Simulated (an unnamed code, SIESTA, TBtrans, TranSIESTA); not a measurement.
## Pb(111) with the stacking steps - - -: electron transport

Aim: how much does the transmission of Pb(111) with the stacking steps - - - hang on the level of theory, and what does each level cost? The current runs along the third cell vector; the first and last atoms are layers of the leads.

Main program and level: SIESTA 5.4.2, TranSIESTA 5.4.2, TBtrans 5.4.2 and the unnamed code; PBE, numerical atomic orbitals (DZP), PseudoDojo norm-conserving files converted to PSML; other levels are named step by step, in the first sound run; inputs show where later runs differ.

## (1) The structure

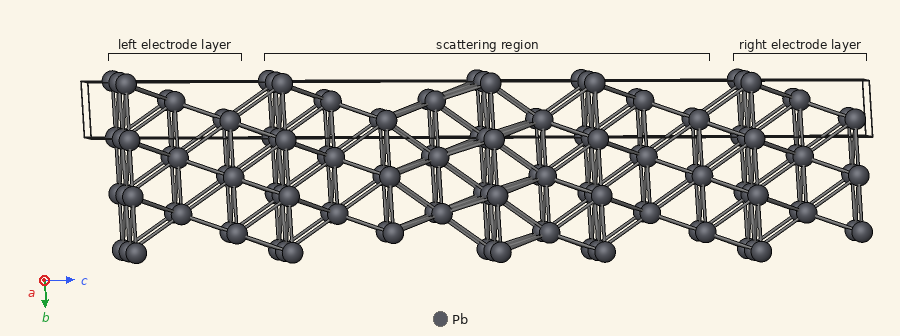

Start, viewed from the side, with the c axis across the page; lead dark grey. 2×3×1 cells are drawn. Some periodic images of atoms are drawn too.

The cell holds 15 atoms: 15 Pb. Its edges and angles: a = 3.557 Å, b = 3.557 Å, c = 43.561 Å, α = 90.0°, β = 90.0°, γ = 60.0°. Regions: left electrode layer, 3 atoms (3 Pb); scattering region, 9 atoms (9 Pb); right electrode layer, 3 atoms (3 Pb). The structure's axis is c.

Coordinates:

```cif
data_structure
_symmetry_space_group_name_H-M 'P 1'
_symmetry_Int_Tables_number 1
_cell_length_a 3.5567
_cell_length_b 3.5567
_cell_length_c 43.5611
_cell_angle_alpha 90.000
_cell_angle_beta 90.000
_cell_angle_gamma 60.000
_cell_volume 477.24
loop_
_atom_site_label
_atom_site_type_symbol
_atom_site_fract_x
_atom_site_fract_y
_atom_site_fract_z
_atom_site_occupancy
Pb1 Pb 0.00000 0.00000 0.03333 1
Pb2 Pb 0.33333 0.33333 0.10000 1
Pb3 Pb 0.66667 0.66667 0.16667 1
Pb4 Pb 0.00000 0.00000 0.23333 1
Pb5 Pb 0.33333 0.33333 0.30000 1
Pb6 Pb 0.66667 0.66667 0.36667 1
Pb7 Pb 0.33333 0.33333 0.43333 1
Pb8 Pb 0.00000 0.00000 0.50000 1
Pb9 Pb 0.66667 0.66667 0.56667 1
Pb10 Pb 0.00000 0.00000 0.63333 1
Pb11 Pb 0.33333 0.33333 0.70000 1
Pb12 Pb 0.66667 0.66667 0.76667 1
Pb13 Pb 0.00000 0.00000 0.83333 1
Pb14 Pb 0.33333 0.33333 0.90000 1
Pb15 Pb 0.66667 0.66667 0.96667 1
```

## (2) One principal layer of the lead

First the electrode alone: a periodic run of one principal layer, saved for the self-energies. Its Fermi level is the reference for all that follows.

Contents of ELEC.fdf:

```
SystemLabel ELEC
NumberOfAtoms 3
NumberOfSpecies 1
%block ChemicalSpeciesLabel
  1 82 Pb
%endblock ChemicalSpeciesLabel
LatticeConstant 1.0 Ang
%block LatticeVectors
  3.556747 0.000000 0.000000
  1.778374 3.080233 0.000000
  0.000000 0.000000 8.712216
%endblock LatticeVectors
AtomicCoordinatesFormat Ang
%block AtomicCoordinatesAndAtomicSpecies
  0.000000 0.000000 1.452036 1
  1.778374 1.026744 4.356108 1
  3.556747 2.053489 7.260180 1
%endblock AtomicCoordinatesAndAtomicSpecies
XC.Functional GGA
XC.Authors PBE
PAO.BasisSize DZP
PAO.EnergyShift 0.01 Ry
PAO.SplitNorm 0.15
Mesh.Cutoff 250 Ry
ElectronicTemperature 300 K
Spin non-polarized
MaxSCFIterations 200
SCF.MustConverge true
SCF.DM.Tolerance 0.0001
SCF.H.Tolerance 0.001 eV
SCF.Mixer.Method Pulay
SCF.Mixer.Weight 0.05
SCF.Mixer.History 10
WriteMullikenPop 1
%block kgrid.MonkhorstPack
  8 0 0 0.0
  0 8 0 0.0
  0 0 12 0.0
%endblock kgrid.MonkhorstPack
Diag.ParallelOverK true
TS.HS.Save true
TS.DE.Save true
```

Command:

```console
> OMP_NUM_THREADS=1 mpirun -n 4 siesta ELEC.fdf > dzp.lead.out
```

Output:

```text
[set-up: chosen lines alone; mixer, timer, moment and ruler lines and repeats of a warning are left out throughout]
                           *  WELCOME TO SIESTA  *
reinit: Reading from file ELEC.fdf
reinit: System Label: ELEC
Semicore shell(s) with 10 electrons included in the valence for Pb
%block PAO.Basis                 # Define Basis set
# WARNING: This information might be incomplete!
Pb                    4                    # Species label, number of l-shells
 n=6   0   2                         # n, l, Nzeta
   5.458      3.944
   1.000      1.000
 n=6   1   2                         # n, l, Nzeta
   7.641      5.652
   1.000      1.000
 n=5   2   1                         # n, l, Nzeta
   3.677
   1.000
 n=6   2   1                         # n, l, Nzeta
   7.641
   1.000
%endblock PAO.Basis
siesta: System type = bulk
initatomlists: Number of atoms, orbitals, and projectors:      3    54    54
redata: Spin configuration                          = none
redata: Mesh Cutoff                                 =   250.0000 Ry
redata: Max. number of SCF Iter                     =      200
Total number of electrons:    42.000000
siesta: k-grid: Number of k-points = 424
Attempting to read DM from file... Failed...
InitMesh: MESH = 30 x 30 x 90 = 81000
InitMesh: Mesh cutoff (required, used) =   250.000   262.167 Ry
[...]
iscf     Eharris(eV)        E_KS(eV)     FreeEng(eV)     dDmax    Ef(eV) dHmax(eV)
   scf:    1    -5745.546641    -5742.723402    -5742.726873  0.570394 -2.937749  2.752576
   scf:    2    -5742.855246    -5742.789695    -5742.793188  0.013260 -2.954344  2.556273
   scf:    3    -5743.478143    -5743.188283    -5743.192685  0.144476 -3.173469  0.051900
   scf:    4    -5743.185290    -5743.187067    -5743.191554  0.008978 -3.191943  0.142008
   scf:    5    -5743.189409    -5743.188369    -5743.192788  0.006444 -3.184946  0.016920
   scf:    6    -5743.188417    -5743.188395    -5743.192805  0.000768 -3.184091  0.002171
   scf:    7    -5743.188398    -5743.188397    -5743.192805  0.000075 -3.184047  0.000715
SCF Convergence by DM+H criterion
max |DM_out - DM_in|         :     0.0000753683
max |H_out - H_in|      (eV) :     0.0007151718
SCF cycle converged after 7 iterations
[...]
siesta: E_KS(eV) =            -5743.1884
[...]
Max    0.000001    constrained
[...]
siesta: Final energy (eV):
siesta:  Band Struct. =    -711.691123
siesta:       Kinetic =    2800.461458
siesta:       Hartree =    1054.896108
siesta:         Edftu =       0.000000
siesta:       Eso     =       0.000000
siesta:    Ext. field =       0.000000
siesta:         Exch. =   -1524.682756
siesta:         Corr. =    -104.254644
siesta:     Bulk bias =       0.000000
siesta:   Exch.-corr. =   -1628.937399
siesta:  Ion-electron =   -4697.634929
siesta:       Ion-ion =   -3271.973634
siesta:       Ekinion =       0.000000
siesta: D3 dispersion =       0.000000
siesta:         Total =   -5743.188397
siesta:         Fermi =      -3.184047
[...]
WARNING: BASIS_ENTHALPY and BASIS_HARRIS_ENTHALPY files are deprecated. They will be removed in future releases.
[...]
Mulliken Atomic Populations:
Atom #   charge [q] valence [e]  Species
     1    -0.000000   14.000000  Pb
     2     0.000000   14.000000  Pb
     3     0.000000   14.000000  Pb
--------------------
 Total     0.000000
[...]
Job completed
Job completed
```

It took 4.7 s on 4 MPI ranks of Arm Neoverse V2, shared host; peak memory 0.66 GiB.

This step gave:

* free energy: -5743.1928 eV
* Fermi energy: -3.184 eV
* orbitals: 54
* largest coupling past the next principal layer: 0 eV

SIESTA lists orbital radii in bohr. The longest on the lead's atoms, 7.64 bohr, is 4.04 Å, so two such orbitals overlap up to 8.09 Å; the nearest atoms of layers two apart are 11.80 Å apart. The projectors of the pseudopotentials let the Hamiltonian reach a little farther than the overlap.

The open system couples each principal layer to its neighbours alone. The stored Hamiltonian has no element past the next layer.

## (3) Self-consistent junction, 0 V, case PBE, DZP

This step: PBE, numerical atomic orbitals (DZP), PseudoDojo norm-conserving files converted to PSML; open system by non-equilibrium Green functions (TranSIESTA 5.4.2).

Now the junction itself. A periodic cycle gives a start, then the density is found from Green functions with open boundaries, summed on a complex contour that starts below the deepest valence shell.

Contents of DEV.fdf:

```
SystemLabel DEV
NumberOfAtoms 15
NumberOfSpecies 1
%block ChemicalSpeciesLabel
  1 82 Pb
%endblock ChemicalSpeciesLabel
LatticeConstant 1.0 Ang
%block LatticeVectors
  3.556747 0.000000 0.000000
  1.778374 3.080233 0.000000
  0.000000 0.000000 43.561078
%endblock LatticeVectors
AtomicCoordinatesFormat Ang
%block AtomicCoordinatesAndAtomicSpecies
  0.000000 0.000000 1.452036 1
  1.778374 1.026744 4.356108 1
  3.556747 2.053489 7.260180 1
  0.000000 0.000000 10.164251 1
  1.778374 1.026744 13.068323 1
  3.556747 2.053489 15.972395 1
  1.778374 1.026744 18.876467 1
  0.000000 0.000000 21.780539 1
  3.556747 2.053489 24.684611 1
  0.000000 0.000000 27.588683 1
  1.778374 1.026744 30.492754 1
  3.556747 2.053489 33.396826 1
  0.000000 0.000000 36.300898 1
  1.778374 1.026744 39.204970 1
  3.556747 2.053489 42.109042 1
%endblock AtomicCoordinatesAndAtomicSpecies
XC.Functional GGA
XC.Authors PBE
PAO.BasisSize DZP
PAO.EnergyShift 0.01 Ry
PAO.SplitNorm 0.15
Mesh.Cutoff 250 Ry
ElectronicTemperature 300 K
Spin non-polarized
MaxSCFIterations 200
SCF.MustConverge true
SCF.DM.Tolerance 0.002
SCF.H.Tolerance 0.03 eV
TS.SCF.DM.Tolerance 0.0001
TS.SCF.H.Tolerance 2.205e-04 Ry
SCF.Mixer.Method Pulay
SCF.Mixer.Weight 0.05
SCF.Mixer.History 10
WriteMullikenPop 1
%block kgrid.MonkhorstPack
  8 0 0 0.0
  0 8 0 0.0
  0 0 2 0.0
%endblock kgrid.MonkhorstPack
%block TS.Elecs
  Left
  Right
%endblock TS.Elecs
%block TS.Elec.Left
  HS ELEC.TSHS
  DM-init bulk
  chemical-potential Left
  semi-inf-direction -A3
  electrode-position 1
  bulk true
  Eta 0.0001 eV
  Out-of-core true
  tbt.Out-of-core false
%endblock TS.Elec.Left
%block TS.Elec.Right
  HS ELEC.TSHS
  DM-init bulk
  chemical-potential Right
  semi-inf-direction +A3
  electrode-position end -1
  bulk true
  Eta 0.0001 eV
  Out-of-core true
  tbt.Out-of-core false
%endblock TS.Elec.Right
%block TS.ChemPots
  Left
  Right
%endblock TS.ChemPots
%block TS.ChemPot.Left
  mu V/2
  contour.eq
    begin
      C-Left
      T-Left
    end
%endblock TS.ChemPot.Left
%block TS.Contour.C-Left
  part circle
  from -40.0 eV + V/2 to -10 kT + V/2
  points 25
  method g-legendre
%endblock TS.Contour.C-Left
%block TS.Contour.T-Left
  part tail
  from prev to inf
  points 10
  method g-fermi
%endblock TS.Contour.T-Left
%block TS.ChemPot.Right
  mu -V/2
  contour.eq
    begin
      C-Right
      T-Right
    end
%endblock TS.ChemPot.Right
%block TS.Contour.C-Right
  part circle
  from -40.0 eV - V/2 to -10 kT - V/2
  points 25
  method g-legendre
%endblock TS.Contour.C-Right
%block TS.Contour.T-Right
  part tail
  from prev to inf
  points 10
  method g-fermi
%endblock TS.Contour.T-Right
TS.Elecs.Neglect.Principal true
TS.Contours.Eq.Pole 2.5 eV
%block TS.Contours.nEq
  neq
%endblock TS.Contours.nEq
%block TS.Contour.nEq.neq
  part line
  from -|V|/2 - 5 kT to |V|/2 + 5 kT
  delta 0.02 eV
  method mid-rule
%endblock TS.Contour.nEq.neq
Diag.ParallelOverK true
SaveElectrostaticPotential true
DM.UseSaveDM true
SolutionMethod transiesta
TS.Voltage 0 eV
TS.SCF.dQ.Converge false
TS.Contours.nEq.Eta 0.005 eV
```

Command:

```console
> OMP_NUM_THREADS=1 mpirun -n 4 siesta DEV.fdf > dzp.scf0.out
```

Output:

```text
[set-up: chosen lines alone; mixer, timer, moment and ruler lines and repeats of a warning are left out throughout]
                           *  WELCOME TO SIESTA  *
reinit: Reading from file DEV.fdf
reinit: System Label: DEV
Semicore shell(s) with 10 electrons included in the valence for Pb
# WARNING: This information might be incomplete!
siesta: System type = bulk
initatomlists: Number of atoms, orbitals, and projectors:     15   270   270
redata: Spin configuration                          = none
redata: Mesh Cutoff                                 =   250.0000 Ry
redata: Max. number of SCF Iter                     =      200
Total number of electrons:   210.000000
siesta: k-grid: Number of k-points = 77
Electrode: Left has very few k-points in the semi-infinite direction, at least 20 is recommended.
ts: Voltage                                         =    0.0000 Volts
ts: Electronic temperature                          =  300.000000 K
ts: Solution method                                 =    BTD
ts:           >> Electrodes <<
ts: >> Left
ts:   Semi-infinite direction for electrode         = negative wrt. E3
ts:   Chemical shift                                =    0.000000 eV
ts:   Electronic temperature                        =  300.000000 K
ts:   Bulk H, S in electrode region                 =    T
ts: >> Right
ts:   Semi-infinite direction for electrode         = positive wrt. E3
ts:   Chemical shift                                =    0.000000 eV
ts:   Electronic temperature                        =  300.000000 K
ts:   Bulk H, S in electrode region                 =    T
ts:            >> Residual contour <<
ts:    Number of poles                              =   16
ts:          >> Equilibrium contour <<
 Left principal cell is perfect!
 Right principal cell is perfect!
Attempting to read DM, EDM from TSDE file... Failed...
Attempting to read DM from file... Failed...
transiesta: Initialization run using siesta
InitMesh: MESH = 30 x 30 x 432 = 388800
InitMesh: Mesh cutoff (required, used) =   250.000   262.167 Ry
[...]
iscf     Eharris(eV)        E_KS(eV)     FreeEng(eV)     dDmax    Ef(eV) dHmax(eV)
   scf:    1   -28727.678808   -28713.585172   -28713.600364  0.569601 -2.905006  3.432241
   scf:    2   -28714.227190   -28713.912122   -28713.927228  0.014092 -2.949224  4.355895
   scf:    3   -28712.713176   -28713.404451   -28713.419231  0.013724 -2.885754 11.657952
   scf:    4   -28717.408731   -28715.719429   -28715.734412  0.120695 -3.383148  1.444487
   scf:    5   -28716.032761   -28715.896250   -28715.911220  0.033013 -3.548729  0.704862
   scf:    6   -28715.913487   -28715.909422   -28715.924420  0.013242 -3.604396  0.391737
   scf:    7   -28715.912101   -28715.911602   -28715.926593  0.005120 -3.584851  0.070789
   scf:    8   -28715.911727   -28715.911699   -28715.926689  0.000306 -3.586226  0.069636
   scf:    9   -28715.911838   -28715.911852   -28715.926838  0.001838 -3.596405  0.050787
   scf:   10   -28715.911754   -28715.911849   -28715.926837  0.001407 -3.590108  0.029588
SCF Convergence by DM+H criterion
max |DM_out - DM_in|         :     0.0014067797
max |H_out - H_in|      (eV) :     0.0295877146
SCF cycle converged after 10 iterations
[...]
*  WELCOME TO TRANSIESTA  *
[...]
transiesta: Initializing bulk DM in electrodes.
[...]
transiesta: Charge distribution, target =    210.00000
Total charge                  [Q]  :    209.99902
Device                        [D]  :    125.44825
Left                          [E1] :    41.44715
Left                 / device [C1] :     0.55185
Right                         [E2] :    41.44715
Right                / device [C2] :     0.55178
Other                         [O]  :      0.55285
Excess charge                [dQ]  : -9.76281E-04
ts-q:         D        E1        C1        E2        C2         dQ
ts-q:   125.641    41.447     0.720    41.447     0.691  0.499E+00
[...]
iscf     Eharris(eV)        E_KS(eV)     FreeEng(eV)     dDmax    Ef(eV) dHmax(eV)
ts-scf:    1   -31987.929022   -31985.159090   -31985.159090  0.110907 -3.590108  7.797397
ts-q:   133.749    41.447   -18.199    41.447    -2.453 -0.135E+02
ts-scf:    2   -22787.690337   -28567.876233   -28567.876233 11.434304 -3.590108472.245777
ts-q:   275.932    41.447     0.591    41.447  -305.813 -0.156E+03
ts-scf:    3  1905439.011186   625748.894120   625748.894120234.943219 -3.590108**********
ts-q:   125.426    41.447     0.407    41.447     0.502 -0.217E+00
ts-scf:    4   -32842.963975   -31979.015447   -31979.015447235.960680 -3.590108  6.707380
ts-q:   125.399    41.447     0.464    41.447     0.493 -0.197E+00
ts-scf:    5   -31980.389296   -31979.746243   -31979.746243  0.015966 -3.590108  4.310790
ts-q:   125.434    41.447     0.501    41.447     0.555 -0.628E-01
ts-scf:    6   -31982.405015   -31981.115756   -31981.115756  0.023134 -3.590108  3.918073
ts-q:   125.465    41.447     0.537    41.447     0.577  0.259E-01
[... further lines left out ...]
ts-q:   125.453    41.447     0.553    41.447     0.554  0.676E-02
ts-scf:   24   -31982.365414   -31981.949416   -31981.949416  0.016803 -3.590108  0.268292
ts-q:   125.452    41.447     0.554    41.447     0.551  0.518E-02
ts-scf:   25   -31981.916217   -31981.933401   -31981.933401  0.000902 -3.590108  0.063604
ts-q:   125.451    41.447     0.555    41.447     0.548  0.150E-02
ts-scf:   26   -31981.859424   -31981.897524   -31981.897524  0.001310 -3.590108  0.190756
ts-q:   125.453    41.447     0.555    41.447     0.552  0.721E-02
ts-scf:   27   -31981.990041   -31981.943004   -31981.943004  0.002604 -3.590108  0.076859
ts-q:   125.452    41.447     0.555    41.447     0.551  0.487E-02
ts-scf:   28   -31981.900482   -31981.922286   -31981.922286  0.000865 -3.590108  0.017522
ts-q:   125.452    41.447     0.555    41.447     0.551  0.473E-02
ts-scf:   29   -31981.923766   -31981.923056   -31981.923056  0.000360 -3.590108  0.028737
ts-q:   125.452    41.447     0.555    41.447     0.551  0.544E-02
ts-scf:   30   -31981.934065   -31981.928422   -31981.928422  0.000231 -3.590108  0.014197
ts-q:   125.452    41.447     0.555    41.447     0.551  0.511E-02
ts-scf:   31   -31981.916326   -31981.922446   -31981.922446  0.000205 -3.590108  0.007430
ts-q:   125.452    41.447     0.555    41.447     0.551  0.505E-02
ts-scf:   32   -31981.921556   -31981.922013   -31981.922013  0.000079 -3.590108  0.003990
ts-q:   125.452    41.447     0.555    41.447     0.551  0.496E-02
ts-scf:   33   -31981.916061   -31981.919057   -31981.919057  0.000094 -3.590108  0.007048
ts-q:   125.452    41.447     0.554    41.447     0.551  0.498E-02
ts-scf:   34   -31981.920615   -31981.919831   -31981.919831  0.000107 -3.590108  0.001592
ts-q:   125.452    41.447     0.554    41.447     0.551  0.498E-02
ts-scf:   35   -31981.920025   -31981.919927   -31981.919927  0.000039 -3.590108  0.002628
SCF Convergence by DM+H criterion
max |DM_out - DM_in|         :     0.0000394416
max |H_out - H_in|      (eV) :     0.0026278122
     Q(TS) - Q(dev)          :     0.0049822408
SCF cycle converged after 35 iterations
[...]
siesta: E_KS(eV) =           -28715.9326
[...]
Max    0.124040    constrained
[...]
Max    0.124040    constrained
[...]
transiesta: Charge distribution, target =    210.00000
Total charge                  [Q]  :    210.00498
Device                        [D]  :    125.45225
Left                          [E1] :    41.44715
Left                 / device [C1] :     0.55442
Right                         [E2] :    41.44715
Right                / device [C2] :     0.55117
Other                         [O]  :      0.55285
Excess charge                [dQ]  :  4.98224E-03
[...]
siesta: Final energy (eV):
siesta:  Band Struct. =   -3646.035185
siesta:       Kinetic =   14002.470260
siesta:       Hartree =    5187.013087
siesta:         Edftu =       0.000000
siesta:       Eso     =       0.000000
siesta:    Ext. field =       0.000000
siesta:         Exch. =   -7623.491992
siesta:         Corr. =    -521.284673
siesta:     Bulk bias =       0.000000
siesta:   Exch.-corr. =   -8144.776665
siesta:  Ion-electron =  -23400.872607
siesta:       Ion-ion =  -16359.766658
siesta:       Ekinion =       0.000000
siesta: D3 dispersion =       0.000000
siesta:         Total =  -28715.932584
ts:         E-dN  =       0.000000
ts:     Band Stru =   -2191.294455
ts:       Kinetic =    8405.255623
ts:      Ion-elec =  -21069.645314
ts:         Total =  -31981.919927
siesta:         Fermi =      -3.590108
siesta: Atomic forces (eV/Ang):
siesta:      1    0.000000    0.000000   -0.003598
siesta:      2    0.000000    0.000000   -0.002905
siesta:      3   -0.000002   -0.000002   -0.093128
siesta:      4    0.000000    0.000000    0.031699
siesta:      5   -0.000001    0.000000   -0.059342
siesta:      6   -0.000003   -0.000003   -0.018637
siesta:      7   -0.000001   -0.000000    0.122620
siesta:      8    0.000001    0.000000   -0.124040
siesta:      9    0.000004    0.000002    0.017817
siesta:     10    0.000001    0.000000    0.063165
siesta:     11   -0.000001    0.000000   -0.044297
siesta:     12   -0.000000   -0.000000    0.023792
siesta:     13    0.000003    0.000002    0.076085
siesta:     14   -0.000000    0.000000    0.006937
siesta:     15    0.000000   -0.000001    0.003761
siesta: ----------------------------------------
siesta:    Tot    0.000001    0.000000   -0.000071
[...]
WARNING: BASIS_ENTHALPY and BASIS_HARRIS_ENTHALPY files are deprecated. They will be removed in future releases.
[...]
Mulliken Atomic Populations:
Atom #   charge [q] valence [e]  Species
     1    -0.000000   14.000000  Pb
     2    -0.000055   14.000055  Pb
     3    -0.000727   14.000727  Pb
     4    -0.001789   14.001789  Pb
     5     0.002107   13.997893  Pb
     6    -0.002562   14.002562  Pb
     7     0.000748   13.999252  Pb
     8     0.000718   13.999282  Pb
     9    -0.002679   14.002679  Pb
    10     0.002052   13.997948  Pb
    11    -0.001514   14.001514  Pb
    12    -0.002120   14.002120  Pb
    13     0.000852   13.999148  Pb
    14    -0.000013   14.000013  Pb
    15     0.000000   14.000000  Pb
--------------------
 Total    -0.004982
[...]
Job completed
Job completed
```

The job ended after 91 s (4 MPI ranks; peak memory 0.9 GiB).

This step gave:

| Quantity | Value |
| --- | --- |
| orbitals | 270 |
| excess charge of the open region | 0.00498 e |

The open region is not held to a fixed charge; it ends 0.0050 electron over neutrality, which is small.

(Part 1 of 4 ends here.)

[Logs are printed without paths, hosts, clocks, repeated set-up lines and the standing remarks that a program may print on its own settings, such as how far it seeks lower states.]

[Hosts, paths, dates, database ids (printed as entryN), source tags and the programs' standing remarks are cut or masked in the printed files.]

[The hand estimate by Mott's formula is printed only where it lies within 25 % of the full integral.]
